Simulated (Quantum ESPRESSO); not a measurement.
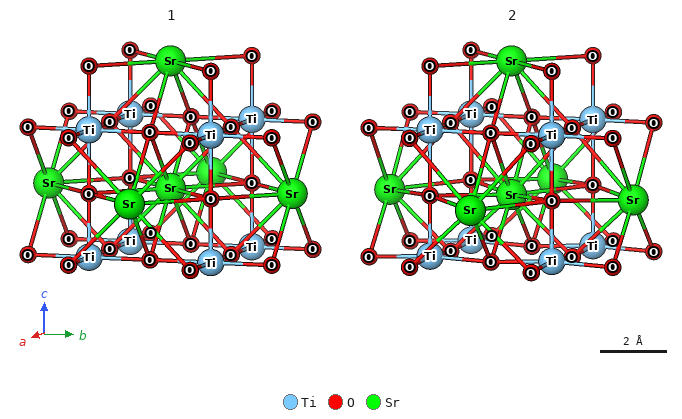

Two geometries of a slab of composition Sr₃Ti₄O₁₁, drawn at one scale. One is the start of a relaxation, the other its converged end. The picture is a ball-and-stick view of the atoms within 5.0 Å of the atom that moves most (axes of the 2 × 1 repeat of the cell, outlined in the plane, without the vacuum (origin shifted)), seen slightly off an axis.

Level of theory: Kohn-Sham DFT of a periodic cell, PBE, GBRV 1.5 PBE (Quantum ESPRESSO 7.5). Settings: plane-wave cutoff 612.3 eV; k-point mesh 6 × 6 × 1; occupations fermi-dirac; smearing width 0.05 eV; no spin polarisation.

### Which geometry has the lower energy?

Structure 2 is the relaxed one. The run lets the atoms move in a fixed cell. Over 15 geometry steps the energy falls by 0.316 eV per cell of the calculation. Largest force component: 1.8 eV/Å at the start, 0.0031 eV/Å at the end. The largest moves, 0.20 Å, are those of Sr atoms. By element the largest moves are Sr 0.20 Å, O 0.07 Å, Ti 0.03 Å. The lattice vectors keep their values. Some distances before and after: Sr–Ti 3.382 → 3.254 Å, O–Sr 2.761 → 2.888 Å, Sr–Ti 3.382 → 3.495 Å, O–Ti 1.952 → 1.856 Å. Among the angles between lasting bonds that change: O–Ti–O 180.0° → 174.2°, Ti–O–Ti 180.0° → 174.2°, Sr–O–Sr 180.0° → 174.5°.

Run time: the PBE relaxation behind this (18 atoms in its input) needed 6.3 min of wall time on 8 MPI ranks of AMD EPYC 9R45 (Zen 5). Command: `OMP_NUM_THREADS=1 mpirun -n 8 pw.x -nk 2 -in pw.in > pw.out`. The host was shared, so the time is rough.
